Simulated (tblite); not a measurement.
**Run report: C₄H₁₀OSi, geometry relaxation**

C₄H₁₀OSi, SMILES C[Si@@H]1CCCO1, computed with GFN2-xTB geometry optimisation, gas phase (tblite 0.8.0).

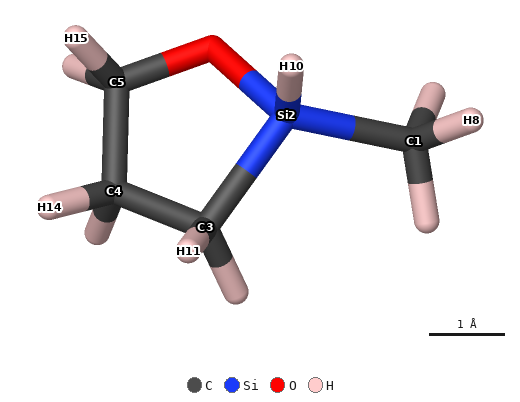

**Figure 1.** The starting structure (stick view, seen at a tilt; atoms are numbered from 1 in the order of the input). Bond lengths as drawn: C–C 1.47 to 1.51 Å, C–H 1.10 to 1.12 Å, C–O 1.37 Å, C–Si 1.86 Å, H–Si 1.47 Å and O–Si 1.72 Å.

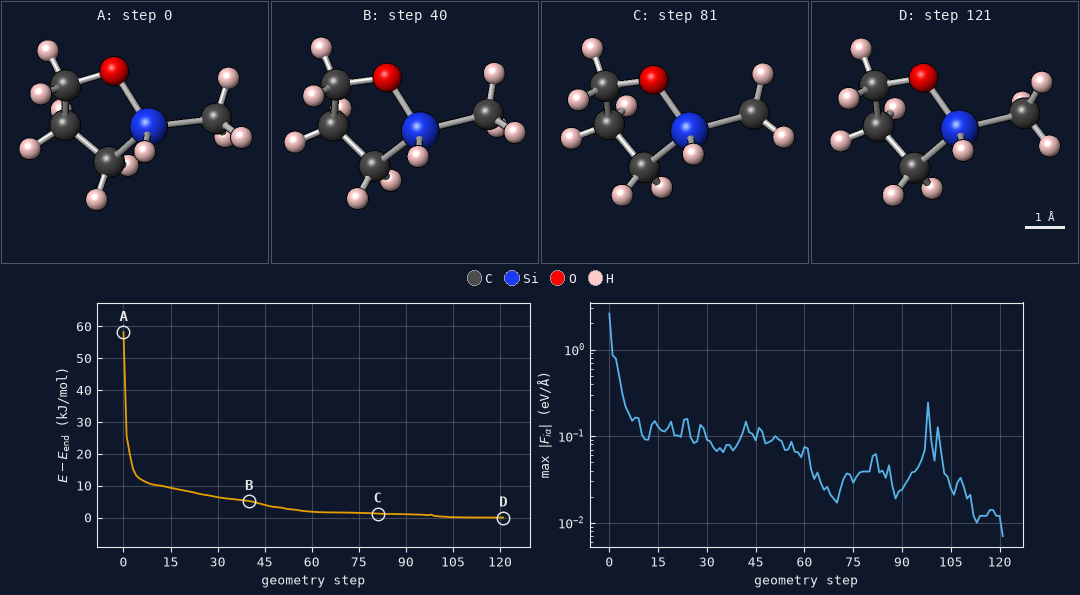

**Figure 2.** Frames of the relaxation (ball-and-stick view, seen at a tilt) above the curves, on which the letters mark them (steps are counted from 0).

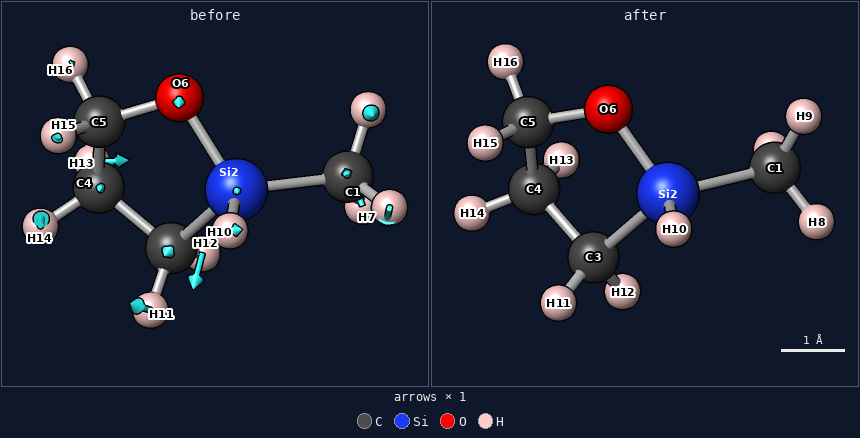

**Figure 3.** Before (left) and after (right) the relaxation, at one scale (ball-and-stick view, seen at a tilt). The teal arrows give the displacements, at true length. H7 moves most after the best rigid fit: 0.98 Å. By element the largest moves are H 0.98 Å, C 0.29 Å, O 0.24 Å, Si 0.11 Å. Among the contacts that change: Si2–O6 1.717 → 1.640 Å, C4–C5 1.468 → 1.529 Å, Si2–C3 1.858 → 1.912 Å, C5–O6 1.371 → 1.407 Å. Among the angles that change: Si2–O6–C5 105.0° → 113.6°, C3–C4–H14 105.3° → 112.9°, C4–C5–H16 106.7° → 112.2°. The energy falls by 58.2 kJ/mol in 121 geometry steps. The largest force component goes from 2.6 to 0.007 eV/Å. (Atoms are counted from 1 in the order of the input.)

The input that produced these results follows, with the program's output.

Input
```
{"job": {"kind": "relax", "xc": "GFN2-xTB", "basis": "xTB"}, "charge": 0, "multiplicity": 1}
C      2.446800    -0.182000    -0.157800
Si     0.778500     0.239200     0.546600
C     -0.501600    -1.076600     0.260600
C     -1.605100    -0.259200    -0.366300
C     -1.361300     1.180800    -0.215600
O     -0.029000     1.491900    -0.305900
H      2.486000    -1.174100    -0.642800
H      3.194800    -0.206200     0.674700
H      2.824600     0.583800    -0.869000
H      0.857200     0.544100     1.985000
H     -0.825000    -1.580600     1.180400
H     -0.185200    -1.823700    -0.502700
H     -1.852500    -0.546500    -1.394500
H     -2.527100    -0.505800     0.223400
H     -1.869700     1.642500     0.668500
H     -1.838900     1.681200    -1.095800
```

The first line tells a small driver script what to run in tblite; the rest is the geometry in Å.

Run as:
```bash
OMP_NUM_THREADS=1 python <driver script> task.json out
```

Output
```
step      E/eV     max force
  0    -529.94698    3.445
  1    -530.28492    1.027
  2    -530.34326    0.815
  3    -530.39144    0.566
  4    -530.41220    0.405
  5    -530.42233    0.235
  6    -530.42865    0.189
  7    -530.43395    0.196
  8    -530.43853    0.182
  9    -530.44192    0.162
 10    -530.44396    0.119
 11    -530.44532    0.098
 12    -530.44671    0.113
 13    -530.44861    0.137
 14    -530.45101    0.174
 15    -530.45345    0.156
 16    -530.45554    0.126
 17    -530.45747    0.120
 18    -530.45951    0.132
 19    -530.46162    0.162
 20    -530.46357    0.118
 21    -530.46545    0.110
 22    -530.46755    0.120
 23    -530.47004    0.162
 24    -530.47261    0.164
 25    -530.47469    0.108
 26    -530.47625    0.102
 27    -530.47785    0.112
 28    -530.47978    0.159
 29    -530.48191    0.141
 30    -530.48393    0.106
 31    -530.48563    0.123
 32    -530.48704    0.100
 33    -530.48827    0.076
 34    -530.48931    0.074
 35    -530.49029    0.067
 36    -530.49139    0.082
 37    -530.49263    0.090
 38    -530.49385    0.092
 39    -530.49506    0.083
 40    -530.49644    0.094
 41    -530.49837    0.110
 42    -530.50092    0.153
 43    -530.50364    0.118
 44    -530.50621    0.118
 45    -530.50897    0.110
 46    -530.51153    0.145
 47    -530.51410    0.130
 48    -530.51546    0.087
 49    -530.51641    0.099
 50    -530.51752    0.104
 51    -530.51936    0.114
 52    -530.52194    0.098
 53    -530.52306    0.098
 54    -530.52406    0.093
 55    -530.52512    0.093
 56    -530.52675    0.109
 57    -530.52836    0.078
 58    -530.52947    0.080
 59    -530.53037    0.076
 60    -530.53123    0.081
 61    -530.53188    0.074
 62    -530.53242    0.049
 63    -530.53284    0.037
 64    -530.53304    0.046
 65    -530.53323    0.036
 66    -530.53338    0.028
 67    -530.53352    0.028
 68    -530.53364    0.027
 69    -530.53374    0.023
 70    -530.53383    0.023
 71    -530.53395    0.026
 72    -530.53412    0.038
 73    -530.53437    0.047
 74    -530.53466    0.041
 75    -530.53493    0.032
 76    -530.53519    0.042
 77    -530.53546    0.050
 78    -530.53575    0.052
 79    -530.53610    0.047
 80    -530.53655    0.052
 81    -530.53714    0.062
 82    -530.53776    0.065
 83    -530.53816    0.044
 84    -530.53837    0.042
 85    -530.53847    0.041
 86    -530.53867    0.056
 87    -530.53885    0.035
 88    -530.53910    0.023
 89    -530.53918    0.027
 90    -530.53936    0.030
 91    -530.53957    0.033
 92    -530.53990    0.037
 93    -530.54020    0.040
 94    -530.54045    0.042
 95    -530.54078    0.050
 96    -530.54138    0.059
 97    -530.54247    0.085
 98    -530.54067    0.285
 99    -530.54465    0.089
100    -530.54573    0.065
101    -530.54663    0.139
102    -530.54727    0.072
103    -530.54777    0.045
104    -530.54885    0.041
105    -530.54901    0.028
106    -530.54912    0.026
107    -530.54932    0.031
108    -530.54951    0.037
109    -530.54968    0.035
110    -530.54979    0.020
111    -530.54986    0.023
112    -530.54990    0.015
113    -530.54992    0.013
114    -530.54995    0.013
115    -530.54996    0.012
116    -530.54999    0.013
117    -530.55002    0.018
118    -530.55006    0.018
119    -530.55011    0.016
120    -530.55014    0.013
121    -530.55016    0.007
```

Trajectory as extended XYZ (Å, eV, eV/Å), 7 of the 122 frames kept, from step=0 to step=121
```
16
Properties=species:S:1:pos:R:3:forces:R:3 step=0 energy=-529.94698
C     2.4468   -0.1820   -0.1578    1.7080   0.0840  -0.1820
Si    0.7785    0.2392    0.5466    0.0560   1.5800  -0.1800
C    -0.5016   -1.0766    0.2606    0.2660  -1.0880  -0.7650
C    -1.6051   -0.2592   -0.3663   -2.5970  -1.9850   1.0890
C    -1.3613    1.1808   -0.2156   -1.5060   2.3990  -1.3580
O    -0.0290    1.4919   -0.3059    1.7460  -1.2810   1.4350
H     2.4860   -1.1741   -0.6428   -0.0600   0.6650   0.2150
H     3.1948   -0.2062    0.6747   -0.6760  -0.0300  -0.7400
H     2.8246    0.5838   -0.8690   -0.3340  -0.6310   0.4170
H     0.8572    0.5441    1.9850   -0.0420   0.1520  -0.0530
H    -0.8250   -1.5806    1.1804    0.1040   0.0030  -0.4780
H    -0.1852   -1.8237   -0.5027   -0.0760   0.1640   0.8540
H    -1.8525   -0.5465   -1.3945    0.4550   0.1010   0.1060
H    -2.5271   -0.5058    0.2234    0.2170   0.2110  -0.5860
H    -1.8697    1.6425    0.6685    0.6490  -0.4380  -0.1760
H    -1.8389    1.6812   -1.0958    0.0880   0.0930   0.4010
16
Properties=species:S:1:pos:R:3:forces:R:3 step=20 energy=-530.46357
C     2.5018   -0.1361   -0.1705   -0.0350   0.0030  -0.0190
Si    0.7980    0.1982    0.5854    0.0080  -0.0650   0.0200
C    -0.5720   -1.1113    0.2868    0.1020   0.0360   0.0460
C    -1.7047   -0.2994   -0.3570    0.0570  -0.0200   0.0170
C    -1.3704    1.1978   -0.2557    0.0170  -0.0280  -0.0120
O     0.0212    1.3854   -0.2338   -0.0040  -0.0140   0.0130
H     2.5398   -1.0811   -0.7011   -0.0370  -0.0100  -0.0200
H     3.2554   -0.1764    0.6074   -0.0360   0.0210   0.0170
H     2.7841    0.6454   -0.8659   -0.0010   0.0350  -0.0040
H     0.9120    0.5841    2.0048   -0.0370  -0.0840  -0.0510
H    -0.9149   -1.6020    1.1959    0.0510   0.0520   0.0000
H    -0.2434   -1.8977   -0.3929   -0.0280  -0.0110   0.0790
H    -1.7952   -0.5734   -1.4084   -0.0330   0.0220   0.0100
H    -2.6594   -0.4845    0.1349   -0.0190  -0.0270  -0.0830
H    -1.7932    1.6085    0.6692    0.0070   0.0370  -0.0630
H    -1.7668    1.7515   -1.1103   -0.0130   0.0510   0.0510
16
Properties=species:S:1:pos:R:3:forces:R:3 step=40 energy=-530.49644
C     2.4993   -0.0927   -0.2314   -0.0110  -0.0110  -0.0260
Si    0.8117    0.1381    0.5945   -0.0160   0.0540  -0.0420
C    -0.6188   -1.1135    0.3702   -0.0640  -0.0180   0.0070
C    -1.6639   -0.3070   -0.4112   -0.0080  -0.0280   0.0040
C    -1.3475    1.1865   -0.2440   -0.0530  -0.0530  -0.0090
O     0.0435    1.3687   -0.1715   -0.0730  -0.0400   0.0150
H     2.5455   -0.9903   -0.8395   -0.0080  -0.0010   0.0140
H     3.2771   -0.1650    0.5214   -0.0530  -0.0230  -0.0200
H     2.7350    0.7527   -0.8709   -0.0300  -0.0190   0.0370
H     0.9317    0.4106    2.0364    0.0540   0.0430  -0.0050
H    -1.0223   -1.4081    1.3378    0.0170   0.0010   0.0210
H    -0.3743   -2.0333   -0.1579    0.0370   0.0470   0.0140
H    -1.6058   -0.5727   -1.4690    0.0260   0.0850   0.0300
H    -2.6820   -0.5051   -0.0684    0.0660  -0.0170  -0.0430
H    -1.8025    1.5709    0.6774    0.0270  -0.0420  -0.0150
H    -1.7343    1.7692   -1.0853    0.0890   0.0240   0.0180
16
Properties=species:S:1:pos:R:3:forces:R:3 step=60 energy=-530.53123
C     2.4083   -0.1317   -0.3000    0.0350  -0.0240  -0.0070
Si    0.8056    0.1978    0.6533    0.0690  -0.0160  -0.0400
C    -0.6177   -1.0663    0.4656   -0.0120   0.0260  -0.0020
C    -1.5502   -0.3230   -0.4932   -0.0200  -0.0270  -0.0230
C    -1.3878    1.1682   -0.2015    0.0040  -0.0230   0.0220
O    -0.0190    1.4408   -0.0288    0.0080   0.0050  -0.0030
H     2.3266   -0.9770   -0.9771   -0.0190   0.0560  -0.0280
H     3.2093   -0.3553    0.3956   -0.0080  -0.0080   0.0170
H     2.7101    0.7384   -0.8749   -0.0410  -0.0330   0.0010
H     1.0738    0.4963    2.0616   -0.0210   0.0190   0.0750
H    -1.1121   -1.2312    1.4227   -0.0160   0.0230  -0.0120
H    -0.3508   -2.0453    0.0745    0.0190   0.0320  -0.0130
H    -1.2282   -0.5094   -1.5200   -0.0240   0.0110   0.0140
H    -2.5941   -0.6230   -0.3965    0.0080  -0.0160   0.0100
H    -1.9194    1.4314    0.7205   -0.0080   0.0060  -0.0120
H    -1.7619    1.7984   -1.0132    0.0290  -0.0310   0.0010
16
Properties=species:S:1:pos:R:3:forces:R:3 step=81 energy=-530.53714
C     2.3768   -0.1274   -0.3126    0.0460  -0.0300  -0.0220
Si    0.8110    0.2023    0.6959    0.0110   0.0590   0.0170
C    -0.6085   -1.0600    0.4934    0.0120  -0.0080   0.0040
C    -1.5226   -0.3355   -0.4954   -0.0120  -0.0020   0.0070
C    -1.3741    1.1609   -0.2162   -0.0290  -0.0070  -0.0040
O    -0.0197    1.4499    0.0285   -0.0420  -0.0200  -0.0100
H     2.2180   -0.8794   -1.0793    0.0110  -0.0130  -0.0180
H     3.1804   -0.4742    0.3280   -0.0270   0.0030  -0.0110
H     2.7108    0.7790   -0.8062    0.0180   0.0170   0.0230
H     1.0904    0.5075    2.1028   -0.0090  -0.0130   0.0010
H    -1.1263   -1.2064    1.4412    0.0020  -0.0250  -0.0200
H    -0.3248   -2.0413    0.1197   -0.0210   0.0180   0.0270
H    -1.1867   -0.5366   -1.5147   -0.0080   0.0140   0.0200
H    -2.5662   -0.6409   -0.4056    0.0180   0.0050  -0.0240
H    -1.9635    1.4341    0.6668    0.0270   0.0260   0.0150
H    -1.7027    1.7769   -1.0577    0.0040  -0.0220  -0.0060
16
Properties=species:S:1:pos:R:3:forces:R:3 step=101 energy=-530.54663
C     2.3832   -0.1257   -0.3241    0.1070   0.0290  -0.0100
Si    0.8133    0.2298    0.6737   -0.0050   0.0200  -0.0140
C    -0.5971   -1.0519    0.5221    0.0090   0.0240   0.0080
C    -1.5284   -0.3569   -0.4712    0.0040   0.0030  -0.0040
C    -1.3942    1.1473   -0.2371    0.0110   0.0010   0.0060
O    -0.0383    1.4504   -0.0174   -0.0070   0.0130   0.0030
H     2.1791   -0.6286   -1.2692    0.0240   0.0520   0.1270
H     3.0616   -0.7480    0.2547   -0.0800   0.0210  -0.0840
H     2.9087    0.8010   -0.5485   -0.0780  -0.0910   0.0160
H     1.0873    0.5770    2.0733    0.0190  -0.0220  -0.0230
H    -1.0990   -1.1817    1.4801   -0.0150  -0.0060   0.0010
H    -0.3166   -2.0408    0.1680    0.0100   0.0170   0.0080
H    -1.1904   -0.5708   -1.4852   -0.0150  -0.0350  -0.0510
H    -2.5666   -0.6723   -0.3746   -0.0260  -0.0140  -0.0010
H    -1.9765    1.4495    0.6418    0.0400   0.0020   0.0010
H    -1.7337    1.7306   -1.0979    0.0020  -0.0150   0.0170
16
Properties=species:S:1:pos:R:3:forces:R:3 step=121 energy=-530.55016
C     2.3931   -0.1183   -0.3148    0.0010  -0.0070  -0.0010
Si    0.8129    0.2427    0.6593   -0.0010   0.0000  -0.0030
C    -0.5920   -1.0466    0.5251   -0.0050   0.0020  -0.0050
C    -1.5406   -0.3668   -0.4631   -0.0040   0.0020  -0.0020
C    -1.3964    1.1407   -0.2520    0.0000   0.0000   0.0010
O    -0.0363    1.4460   -0.0628   -0.0020   0.0000   0.0070
H     2.1885   -0.5086   -1.3075    0.0010   0.0050   0.0020
H     3.0044   -0.8430    0.2110   -0.0010   0.0020   0.0000
H     2.9799    0.7867   -0.4291   -0.0010  -0.0010  -0.0010
H     1.0889    0.5979    2.0561   -0.0040   0.0010  -0.0040
H    -1.0866   -1.1781    1.4869    0.0030   0.0000  -0.0020
H    -0.3036   -2.0339    0.1738    0.0050   0.0010   0.0040
H    -1.2318   -0.6022   -1.4832    0.0020  -0.0050   0.0050
H    -2.5782   -0.6769   -0.3361   -0.0020   0.0030  -0.0020
H    -1.9562    1.4551    0.6364    0.0040  -0.0010   0.0020
H    -1.7537    1.7140   -1.1114    0.0030  -0.0020   0.0000
```

Results in brief

| quantity | value |
| --- | --- |
| outcome | converged |
| total energy | −530.5502 eV |
| hardware | 1 CPU thread, shared host |
| peak memory | 0.18 GiB |

Timing: the GFN2-xTB geometry optimisation behind this (16 atoms in its input) took 0.5 s on one thread of Intel Xeon 6975P-C. The machine was shared, so the time is rough.
